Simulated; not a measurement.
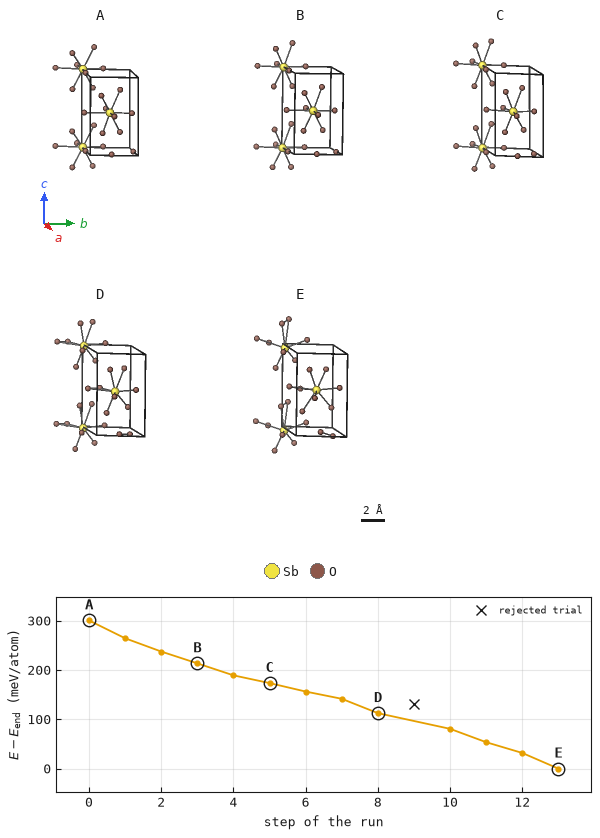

Frames of a relaxation of solid SbO4 (a generated structure, set up in P1) (coarse preliminary run), marked on the history of the run. Style: ball-and-stick. Shown: the cell of the calculation, reduced to other axes, slightly off an axis. Lengths and directions refer to the drawn axes.

Level of theory: DFT PBE, scalar-relativistic, plane waves, PAW. Set-up: plane-wave cutoff 420 eV; k-point mesh 6 × 6 × 4; occupations gaussian; smearing width 0.2 eV; no spin polarisation; cell and atoms relaxed; force threshold 0.025 eV/Å; at most 60 steps.

### Describe the path.

The run was cut off at its time limit before the relaxation converged, so the last structure is only a point on the way. The atom that moves furthest relative to the cell is an O atom (0.85 Å roughly along [−1 1 0]). By element the largest moves are O 0.85 Å, Sb 0.41 Å. Cell: a 4.160 → 4.293 Å (+3.2 %), b 4.313 → 4.649 Å (+7.8 %), c 7.089 → 7.460 Å (+5.2 %), α 88.9° → 88.6°, β 89.4° → 92.9°, γ 70.2° → 57.8°. Volume +5.0 %. Some distances before and after: O–O 2.574 → 1.383 Å, O–O 2.404 → 1.398 Å, O–O 2.434 → 1.436 Å, O–Sb 2.294 → 2.725 Å. Among the angles between lasting bonds that change: Sb–O–Sb 177.3° → 132.7°, O–Sb–O 173.0° → 134.7°, O–Sb–O 109.1° → 147.3°. The space group stays P1 (No. 1). The energy falls by 301 meV per atom in 12 accepted moves (13 points after the start). The largest force component goes from 3.1 to 0.75 eV/Å. Pressure: 2.69 GPa at the start and 0.80 GPa at the end. The line search rejected the trial step at point 9 of the run. From step 0 to 3: an O atom moves most (0.22 Å), volume −1.2 %, energy −87.0 meV per atom. From step 3 to 5: an O atom moves most (0.24 Å), volume −1.8 %, energy −40.0 meV per atom. From step 5 to 8: an O atom moves most (0.50 Å), volume −2.6 %, energy −61.0 meV per atom. From step 8 to 13: an O atom moves most (0.47 Å), volume +11.1 %, energy −113 meV per atom.

```csv
step,"E − E(0), meV/atom","largest force component, eV/Å","pressure, GPa","volume, Å³/atom",note
0,0.00,3.0985,2.69,11.964,
1,-36.14,1.2373,0.41,12.010,
2,-63.06,0.4042,0.21,11.923,
3,-87.03,0.9766,-0.40,11.820,
4,-111.35,0.5517,-0.23,11.640,
5,-127.03,0.2785,-1.17,11.606,
6,-144.21,0.4981,-0.44,11.396,
7,-158.92,1.1943,1.96,11.188,
8,-188.04,1.6129,3.76,11.304,
9,-169.98,4.8806,10.35,11.803,rejected
10,-219.84,1.4095,-0.81,11.759,
11,-246.98,0.8265,-0.21,11.938,
12,-268.79,0.8897,1.61,12.191,
13,-300.56,0.7464,0.80,12.557,
```

Time and hardware: the PBE cell relaxation behind this (10 atoms in its input) was stopped at its time limit after 7.5 min of wall time on one thread of Intel Xeon Platinum 8488C (Sapphire Rapids), with a peak memory of 0.63 GiB. The command was `dft run input.yaml --threads 1 --pin off --max-ram 2560MiB --backend cpu --events-out ev --progress --plain --runs-dir out`. The host was shared, and the program was a development build.
